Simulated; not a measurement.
ZnH$_{12}$Cl$_{2}$O$_{6}$: geometry relaxation (part 2 of 2)

ZnH$_{12}$Cl$_{2}$O$_{6}$ (disordered cell, 21 atoms in the cell); DFT r2SCAN-D3(BJ), scalar-relativistic, plane waves, PAW, no spin polarisation; cutoff 500 eV, 1×1×1 k-mesh, Fermi–Dirac smearing of 0.02 eV. The run did not end well. It belongs to a series of runs on one base structure; here: start relaxed.

Geometry of the input (Å; fractional positions):
```
6.2658  0.0000  0.0000
0.0000  6.2658  0.0000
0.0000  0.0000  6.2658
O  0.1926  0.8961  0.8982
H  0.1629  0.7573  0.8370
H  0.2562  0.8637  1.0353
O  0.9618  0.4822  0.0773
H  0.9129  0.6009  -0.0087
H  0.9903  0.3706  -0.0258
O  0.4482  0.3100  0.7352
H  0.3621  0.3604  0.6171
H  0.4781  0.1626  0.6994
O  0.5098  0.8887  0.3088
H  0.5983  0.9097  0.4338
H  0.5936  0.9478  0.1932
O  0.3791  0.4182  0.2466
H  0.4375  0.5097  0.1365
H  0.2510  0.3599  0.1828
O  0.8536  0.4704  0.5994
H  0.9209  0.5389  0.4784
H  0.7824  0.3476  0.5381
Zn 0.1037  0.0494  0.4568
Cl 0.7479  0.9408  0.8504
Cl 0.4074  0.7121  0.6119
```

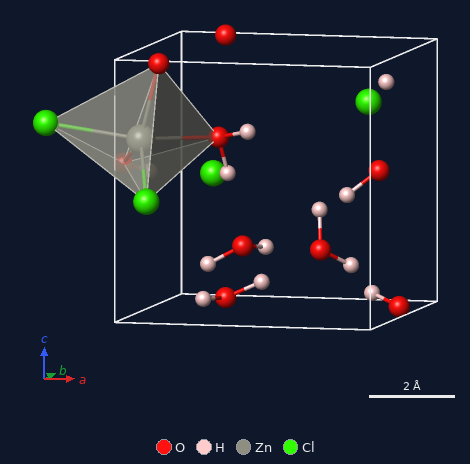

*The geometry at step 14 of the log (polyhedral view of the cell of the calculation, seen slightly off an axis; polyhedra are completed across the faces of the cell).*

## Output, continued
```
relax step   8: F+E_penalty+E_count = -9100.44231044 eV  Δ(F+E_penalty+E_count) = -6.867e-1 eV  max|allowed force component| = 1.405e0 eV/Å  Δτ_max = 0.2000 Å  (7 SCF iters, dr2 threshold 1.00e-4 eV, accepted)
preconditioner: auto → Resta (q_TF=auto, 2.233 Å⁻¹)  ε∞=2.5  [insulator: Δε(μ)=4.179 eV  Ē_g=16.905 eV  σ=0.020 eV  W_gap=1.00  n_scr=32 (ndim 8)  ℏωp=20.4 eV  f_vac=0.207  D(μ)=0.00/eV (n_scr^D=0)  ε∞_Penn≈2.5]
relax step   9: F+E_penalty+E_count = -9100.94430557 eV  Δ(F+E_penalty+E_count) = -5.020e-1 eV  max|allowed force component| = 1.807e0 eV/Å  Δτ_max = 0.1948 Å  (7 SCF iters, dr2 threshold 1.00e-4 eV, accepted)
preconditioner: auto → Resta (q_TF=auto, 2.233 Å⁻¹)  ε∞=2.5  [insulator: Δε(μ)=4.397 eV  Ē_g=16.864 eV  σ=0.020 eV  W_gap=1.00  n_scr=32 (ndim 8)  ℏωp=20.4 eV  f_vac=0.205  D(μ)=0.00/eV (n_scr^D=0)  ε∞_Penn≈2.5]
relax step  10: F+E_penalty+E_count = -9101.39929276 eV  Δ(F+E_penalty+E_count) = -4.550e-1 eV  max|allowed force component| = 9.977e-1 eV/Å  Δτ_max = 0.1949 Å  (7 SCF iters, dr2 threshold 1.00e-4 eV, accepted)
preconditioner: auto → Resta (q_TF=auto, 2.233 Å⁻¹)  ε∞=2.5  [insulator: Δε(μ)=4.520 eV  Ē_g=16.883 eV  σ=0.020 eV  W_gap=1.00  n_scr=32 (ndim 8)  ℏωp=20.4 eV  f_vac=0.213  D(μ)=0.00/eV (n_scr^D=0)  ε∞_Penn≈2.5]
relax step  11: F+E_penalty+E_count = -9101.66119741 eV  Δ(F+E_penalty+E_count) = -2.619e-1 eV  max|allowed force component| = 8.653e-1 eV/Å  Δτ_max = 0.1913 Å  (7 SCF iters, dr2 threshold 1.00e-4 eV, accepted)
preconditioner: auto → Resta (q_TF=auto, 2.233 Å⁻¹)  ε∞=2.5  [insulator: Δε(μ)=4.576 eV  Ē_g=16.907 eV  σ=0.020 eV  W_gap=1.00  n_scr=32 (ndim 8)  ℏωp=20.4 eV  f_vac=0.219  D(μ)=0.00/eV (n_scr^D=0)  ε∞_Penn≈2.5]
  greatest PAW one-centre occupation: 0.990 electrons in one spin orbital (limit 2), on the Zn atom at site 18 (counted from 0), in its partial waves of l = 2
relax step  12: F+E_penalty+E_count = -9101.83106135 eV  Δ(F+E_penalty+E_count) = -1.699e-1 eV  max|allowed force component| = 1.168e0 eV/Å  Δτ_max = 0.1951 Å  (7 SCF iters, dr2 threshold 1.00e-4 eV, accepted)
preconditioner: auto → Resta (q_TF=auto, 2.233 Å⁻¹)  ε∞=2.4  [insulator: Δε(μ)=4.609 eV  Ē_g=16.919 eV  σ=0.020 eV  W_gap=1.00  n_scr=32 (ndim 8)  ℏωp=20.4 eV  f_vac=0.219  D(μ)=0.00/eV (n_scr^D=0)  ε∞_Penn≈2.4]
relax step  13: F+E_penalty+E_count = -9101.94624085 eV  Δ(F+E_penalty+E_count) = -1.152e-1 eV  max|allowed force component| = 1.403e0 eV/Å  Δτ_max = 0.1950 Å  (7 SCF iters, dr2 threshold 1.00e-4 eV, accepted)
preconditioner: auto → Resta (q_TF=auto, 2.233 Å⁻¹)  ε∞=2.4  [insulator: Δε(μ)=4.562 eV  Ē_g=16.996 eV  σ=0.020 eV  W_gap=1.00  n_scr=32 (ndim 8)  ℏωp=20.4 eV  f_vac=0.223  D(μ)=0.00/eV (n_scr^D=0)  ε∞_Penn≈2.4]
relax step  14: F+E_penalty+E_count = -9102.10106031 eV  Δ(F+E_penalty+E_count) = -1.548e-1 eV  max|allowed force component| = 6.654e-1 eV/Å  Δτ_max = 0.2000 Å  (6 SCF iters, dr2 threshold 1.00e-4 eV, accepted)
preconditioner: auto → Resta (q_TF=auto, 2.233 Å⁻¹)  ε∞=2.4  [insulator: Δε(μ)=4.716 eV  Ē_g=17.059 eV  σ=0.020 eV  W_gap=1.00  n_scr=32 (ndim 8)  ℏωp=20.4 eV  f_vac=0.232  D(μ)=0.00/eV (n_scr^D=0)  ε∞_Penn≈2.4]
[...]
SCF iter   4: F=-9102.188954 eV  HF=-9102.188309 eV  |F-HF|=6.45e-4  |Δ(HF+E_count)|=   2.27e-4  Δρ=5.55e-4  dr2=5.29e-4  dr2_τ=5.34e-5  ethr=1.16e-5  ⟨swp⟩=2.0  Hψ=85  notcnv=0  defer=17
SCF iter   5: F=-9102.189048 eV  HF=-9102.188970 eV  |F-HF|=7.73e-5  |Δ(HF+E_count)|=   6.61e-4  Δρ=1.95e-4  dr2=7.97e-5  dr2_τ=5.88e-6  ethr=7.16e-7  ⟨swp⟩=2.0  Hψ=112  notcnv=0  defer=17
SCF iter   6: F=-9102.189016 eV  HF=-9102.189064 eV  |F-HF|=4.84e-5  |Δ(HF+E_count)|=   9.37e-5  Δρ=1.41e-4  dr2=3.00e-5  dr2_τ=6.89e-7  ethr=1.08e-7  ⟨swp⟩=3.0  Hψ=102  notcnv=0  defer=17
SCF iter   7: F=-9102.189055 eV  HF=-9102.189052 eV  |F-HF|=3.52e-6  |Δ(HF+E_count)|=   1.24e-5  Δρ=3.52e-5  dr2=2.76e-6  dr2_τ=1.39e-7  ethr=4.05e-8  ⟨swp⟩=2.0  Hψ=64  notcnv=0  defer=17
SCF iter   8: F=-9102.189056 eV  HF=-9102.189056 eV  |F-HF|=1.24e-7  |Δ(HF+E_count)|=   4.05e-6  Δρ=1.20e-5  dr2=3.20e-7  dr2_τ=3.53e-8  ethr=3.73e-9  ⟨swp⟩=2.0  Hψ=77  notcnv=0  defer=17
SCF iter   9: F=-9102.189056 eV  HF=-9102.189056 eV  |F-HF|=3.14e-8  |Δ(HF+E_count)|=   1.91e-7  Δρ=4.70e-6  dr2=4.48e-8  dr2_τ=5.45e-9  ethr=1.35e-10  ⟨swp⟩=10.0  Hψ=362  notcnv=0
SCF 15 converged in 9 iterations: F = -9102.189056 eV  dr2 = 4.48e-8
relax step  15: F+E_penalty+E_count = -9102.18905579 eV  Δ(F+E_penalty+E_count) = -8.800e-2 eV  max|allowed force component| = 4.387e-1 eV/Å  Δτ_max = 0.1955 Å  (9 SCF iters, accepted)
Step failed. What follows is not a result of the run: it is the report of the last solve that finished, which converged after 9 SCF iterations.
Free energy (F): -9102.189056 eV
Harris-Foulkes:  -9102.189056 eV  (|F-HF|=3.14e-8)
Internal energy: -9102.189056 eV  (E = F + TS)
E sigma→0 (E₀):  -9102.189056 eV
Fermi energy:    1.060530 eV
--- Per-component energies (eV) ---
  E_band       = -599.144824
  E_kinetic    = 1675.222972
  E_local      = -6927.524558  (includes V_loc(G=0)·N_el)
  E_nonlocal   = 988.148118
  E_hartree    = 2673.286055
  E_xc         = -872.981506
  E_vxc        = -1105.788400  (∫ρ·V_xc dr)
  E_paw        = -4159.912110  (= ΣΔE_a)
  E_vpaw       = -646.778320  (= ΣTr[D̂ρ^β])
  E_aug_tail   = 0.001221  (compensation charges beyond the density's cutoff)
  E_vtau       = 71.001224  (kinetic-family band-sum trace: ∫τ·v_τ [+ j·A + Jᵃ·Aᵃ] dr)
  E_ewald      = -2477.205984
  E_disp       = -0.576186  (pairwise vdW)
  E_core_change = -0.647078  (= ΣΔE_core)
  E_smearing   = -0.000000  (= −TS)
  E_closure    = 0.000000  (closes the sum)
  Σ components = -9102.189056   (vs F -9102.189056, Δ=0.00e0)
--- Forces (eV/Å), atoms counted from 1 ---
  atom   1  O     -0.15458463    -0.38584782     0.16200823
  atom   2  H      0.16372300     0.37909935    -0.08682903
  atom   3  H     -0.11028209     0.02257256    -0.09990384
  atom   4  O     -0.43874343     0.22907979    -0.04622622
  atom   5  H      0.39269812    -0.29904068    -0.15022405
  atom   6  H      0.09167495     0.09187445     0.27662317
  atom   7  O      0.00330161    -0.04887012     0.02219347
  atom   8  H      0.03117690     0.00224510    -0.05346022
  atom   9  H     -0.02151191     0.02247751     0.00039896
  atom  10  O      0.24927885     0.24464251    -0.00160705
  atom  11  H      0.00516824    -0.10025156    -0.12184143
  atom  12  H     -0.20163741    -0.19130053     0.05061762
  atom  13  O      0.01036393    -0.05845923     0.04627187
  atom  14  H      0.02437822     0.05161475    -0.01615282
  atom  15  H     -0.04905829    -0.02819038    -0.07356960
  atom  16  O      0.08719454     0.12642284    -0.07692631
  atom  17  H     -0.10870840    -0.16339408     0.09733484
  atom  18  H      0.02098379     0.03935901     0.02783361
  atom  19  Zn     0.06242289     0.09142461    -0.01073673
  atom  20  Cl    -0.00083670    -0.06378318     0.01092836
  atom  21  Cl    -0.05700770     0.03828381     0.04323080
  max |Σ_I F_I| component: 4.13e-5 eV/Å
--- Band table (eV) ---
  k-point 0: bands = ["-21.9778", "-21.8322", "-21.6805", "-21.5918", "-21.3226", "-21.2180", "-14.7456", "-14.4038", "-9.0626", "-8.8366", "-8.6976", "-8.3736", "-8.2007", "-8.0195", "-6.9217", "-6.5953", "-6.2503", "-5.7250", "-5.6255", "-5.4283", "-5.3283", "-4.9985", "-4.7791", "-4.4051", "-4.1384", "-3.6856", "-3.3900", "-3.2492", "-3.0170", "-2.7941", "-2.6214", "-2.3194", "-1.9991", "-1.9839", "-1.6759", "-1.3729", "-1.3056", "3.4260", "6.1412", "6.8787", "7.0926", "7.7035", "8.1328", "8.3162", "8.6051", "8.7943", "8.8862", "9.0894", "9.5417", "9.7035", "9.8686", "10.1482", "10.3495", "10.7056", "10.7599", "11.0542", "11.5587", "11.8485"]
End of that report.
Error: geometry relaxation did not converge after 15 steps: max|allowed force component| = 4.39e-1 eV/Å (threshold 3.0e-1). Raise `relax.max_steps` over both its present limit and 15, loosen `relax.f_tol`, or start from a geometry closer to equilibrium. Where this run's directory can be resumed (`checkpoint.write`), a resume goes on for up to `relax.max_steps` more
```

## Trajectory as extended XYZ (Å, eV, eV/Å), 5 of the 15 frames kept, from step=1 to step=15
```
21
Lattice="6.2658 0.0000 0.0000 0.0000 6.2658 0.0000 0.0000 0.0000 6.2658" Properties=species:S:1:pos:R:3:forces:R:3 step=1 energy=-9092.68161
O     1.2069    5.6147    5.6277   -0.3178   0.2274   0.7161
H     1.0208    4.7448    5.2444   -0.1672   0.1124   0.1678
H     1.6051    5.4117    6.4869    0.1323   0.0389   0.1139
O     6.0262    3.0211    0.4844    0.3005  -0.1892  -0.1736
H     5.7202    3.7653   -0.0547   -0.2869  -0.1318   0.0325
H     6.2053    2.3219   -0.1614   -0.3906   0.2220  -0.0471
O     2.8085    1.9421    4.6063   -0.3518  -1.4053  -0.1484
H     2.2687    2.2579    3.8667    0.3071   0.2518   0.0914
H     2.9955    1.0186    4.3823    0.1152   0.3039   0.5686
O     3.1940    5.5682    1.9351    0.5233   1.3592  -1.1730
H     3.7487    5.7002    2.7181   -0.0705   0.0931  -0.1206
H     3.7193    5.9387    1.2107    0.4325   0.1160  -0.9462
O     2.3753    2.6207    1.5454   -0.1665  -0.3642  -0.0629
H     2.7410    3.1936    0.8553   -0.0053  -0.3024   0.1909
H     1.5728    2.2548    1.1451    0.2682   0.5318  -0.0842
O     5.3482    2.9474    3.7559    0.7905  -0.2928  -0.5387
H     5.7702    3.3769    2.9973   -0.1250  -0.1671   0.0790
H     4.9024    2.1782    3.3716   -0.3365   0.3973   0.1871
Zn    0.6500    0.3093    2.8623    0.3158  -0.7124   0.6901
Cl    4.6860    5.8951    5.3282    0.4335   0.3793  -0.0076
Cl    2.5528    4.4617    3.8343   -1.4013  -0.4666   0.4640
21
Lattice="6.2658 0.0000 0.0000 0.0000 6.2658 0.0000 0.0000 0.0000 6.2658" Properties=species:S:1:pos:R:3:forces:R:3 step=5 energy=-9097.99435
O     1.0972    5.6867    6.0305    0.3591  -0.4362   1.0384
H     0.9741    4.8794    5.4958    0.0211   0.3722   0.6523
H     1.8137    5.4223    6.6403   -0.1098   0.4356  -0.2140
O     6.0567    3.0122    0.4367   -0.2369   0.0466  -0.4279
H     5.6462    3.7501   -0.0431    0.1604  -0.1581   0.2102
H     6.0539    2.3100   -0.2286   -0.1357   0.0122   0.0733
O     2.5699    1.8011    4.6565   -0.5526  -0.6066  -1.2812
H     2.4180    2.2383    3.7887    0.2375  -0.1454   0.4936
H     3.0723    0.9882    4.4451    0.0939   0.4246   0.4185
O     3.2564    5.8367    1.6822    1.1172   0.1749  -0.5376
H     3.7396    5.6972    2.5165   -0.2627  -0.0292  -0.5152
H     3.9192    6.0728    1.0034   -0.2938   0.1484   0.3488
O     2.3736    2.4797    1.5403    0.0246  -0.0491  -0.1096
H     2.8214    3.1109    0.9642    0.0300  -0.1644   0.2605
H     1.5277    2.3711    1.0880    0.0196   0.1648   0.0560
O     5.6328    2.6872    3.6551   -1.0214  -0.5875  -1.3984
H     5.7816    3.2790    2.8936    0.2831  -0.3500   0.4660
H     4.7645    2.2859    3.3951    0.9791   0.3835   0.6142
Zn    0.7633   -0.0082    3.5048   -1.4636   1.2066   1.8930
Cl    4.8729    6.0523    4.9498    0.7089   0.2557  -1.4739
Cl    1.9632    4.5898    3.6267    0.0414  -1.0995  -0.5688
21
Lattice="6.2658 0.0000 0.0000 0.0000 6.2658 0.0000 0.0000 0.0000 6.2658" Properties=species:S:1:pos:R:3:forces:R:3 step=8 energy=-9100.44231
O     1.0793    5.6844    6.1778    0.1041  -0.2462   0.0355
H     1.0432    4.8591    5.6640    0.0434   0.0472   0.3300
H     1.8771    5.5535    6.7228    0.0640   0.4555   0.1970
O     6.0287    2.9820    0.4094    0.0212  -0.0760  -0.0458
H     5.6635    3.7568   -0.0297   -0.0061   0.0514   0.0314
H     5.9953    2.2995   -0.2679   -0.1474   0.0011  -0.0794
O     2.2534    1.5786    4.4990    1.1664  -0.4343  -1.4050
H     2.4174    2.1992    3.7354   -0.6326  -0.4468   0.6546
H     3.0869    1.0102    4.4528   -1.1135   0.5418   0.4509
O     3.3813    5.7657    1.5299    0.6120  -0.0342  -0.4868
H     3.7251    5.6729    2.4295   -0.1600  -0.0124  -0.3031
H     4.0588    6.2048    0.9960   -0.0811  -0.0040   0.2260
O     2.4071    2.4183    1.5329    0.0337  -0.0501  -0.1807
H     2.8512    3.1158    1.0383    0.0739  -0.0026   0.2614
H     1.5265    2.4228    1.1294    0.0173   0.0752   0.1762
O     5.6653    2.5571    3.5594    0.2454  -0.1550  -0.1136
H     5.8707    3.2287    2.8983    0.1889  -0.0346   0.0657
H     4.7770    2.2677    3.3507   -0.0957  -0.1164  -0.1782
Zn    0.7193    0.2135    4.0282    0.5932   0.4077   0.7135
Cl    4.9137    6.1376    4.6917   -0.4807   0.0102  -0.1278
Cl    1.7772    4.6148    3.4939   -0.4470   0.0199  -0.2237
21
Lattice="6.2658 0.0000 0.0000 0.0000 6.2658 0.0000 0.0000 0.0000 6.2658" Properties=species:S:1:pos:R:3:forces:R:3 step=11 energy=-9101.66120
O     1.1613    5.7965    6.2508    0.1811  -0.4303  -0.2180
H     1.1548    4.8431    6.0108   -0.0049   0.5604   0.3587
H     2.0030    5.9018    6.7563   -0.1680  -0.0582  -0.1512
O     6.0959    3.0207    0.2914   -0.7338   0.8218  -0.4877
H     5.5475    3.8360    0.1771    0.5730  -0.8653   0.2508
H     5.8061    2.4638   -0.4515    0.1308   0.2697   0.1843
O     2.1155    1.5943    4.4019    0.3455  -0.0565   0.0367
H     2.2106    2.1005    3.5711   -0.0528  -0.0134  -0.1220
H     2.9676    1.1197    4.5213   -0.1685   0.1202   0.0310
O     3.5883    5.4654    1.2634    0.3223   0.4872   0.7592
H     3.5356    5.6443    2.2253   -0.1797  -0.3503  -0.6252
H     4.2080    6.1412    0.9424   -0.1384  -0.3408  -0.1918
O     2.4753    2.3631    1.6251   -0.1984   0.2653  -0.2529
H     2.9020    3.1986    1.3840    0.0255  -0.1236   0.2031
H     1.5934    2.4806    1.2224    0.1994  -0.1546   0.1891
O     5.8310    2.2449    3.4684   -0.1054   0.4098  -0.4298
H     6.1834    3.1085    3.1400   -0.1006  -0.5261   0.2589
H     5.0119    2.0716    2.9772    0.4913   0.0714   0.1941
Zn    0.6237    0.2777    4.3482   -0.0359   0.0474  -0.0503
Cl    4.7124    6.1269    4.6805   -0.2188  -0.1153   0.1205
Cl    1.3909    4.7436    3.2356   -0.1629  -0.0192  -0.0578
21
Lattice="6.2658 0.0000 0.0000 0.0000 6.2658 0.0000 0.0000 0.0000 6.2658" Properties=species:S:1:pos:R:3:forces:R:3 step=15 energy=-9102.18906
O     1.1480    5.9798    6.2382   -0.1546  -0.3858   0.1620
H     0.7415    5.0884    6.4045    0.1637   0.3791  -0.0868
H     2.0435    5.9017    6.6071   -0.1103   0.0226  -0.0999
O     6.0964    3.4693    0.1844   -0.4387   0.2291  -0.0462
H     5.2732    3.8478    0.5571    0.3927  -0.2990  -0.1502
H     5.8499    3.1716   -0.7102    0.0917   0.0919   0.2766
O     2.1537    1.5392    4.2654    0.0033  -0.0489   0.0222
H     2.2650    1.9166    3.3630    0.0312   0.0022  -0.0535
H     2.9896    1.0681    4.4609   -0.0215   0.0225   0.0004
O     3.7451    5.0171    1.2648    0.2493   0.2446  -0.0016
H     3.6851    5.3412    2.1767    0.0052  -0.1003  -0.1218
H     4.2897    5.6612    0.7760   -0.2016  -0.1913   0.0506
O     2.5145    2.3367    1.6526    0.0104  -0.0585   0.0463
H     2.8185    3.2460    1.5299    0.0244   0.0516  -0.0162
H     1.6493    2.3401    1.2234   -0.0491  -0.0282  -0.0736
O     5.9287    2.2489    3.6179    0.0872   0.1264  -0.0769
H     6.3997    3.0540    3.2871   -0.1087  -0.1634   0.0973
H     5.1554    2.1210    3.0603    0.0210   0.0394   0.0278
Zn    0.5673    0.2911    4.3439    0.0624   0.0914  -0.0107
Cl    4.6210    6.0887    4.7168   -0.0008  -0.0638   0.0109
Cl    1.1830    4.8143    3.0222   -0.0570   0.0383   0.0432
```

## What the run reported

- outcome: not converged
- hardware: 1 thread of Arm Neoverse V2, 24 GiB of memory available, shared host
- wall time: 5.3 min
- peak memory: 0.81 GiB

## Diagnosis

The run did not converge: “geometry relaxation did not converge after 15 steps: max|allowed force component| = 4.39e-1 eV/Å (threshold 3.0e-1). Raise `relax.max_steps` over both its present limit and 15, loosen `relax.f_tol`, or start from a geometry closer to equilibrium …” Its last values aren't those of a finished run. Notes on the run: the dispersion correction has no parameters fitted for this combination and takes those fitted for r2SCAN with other terms.
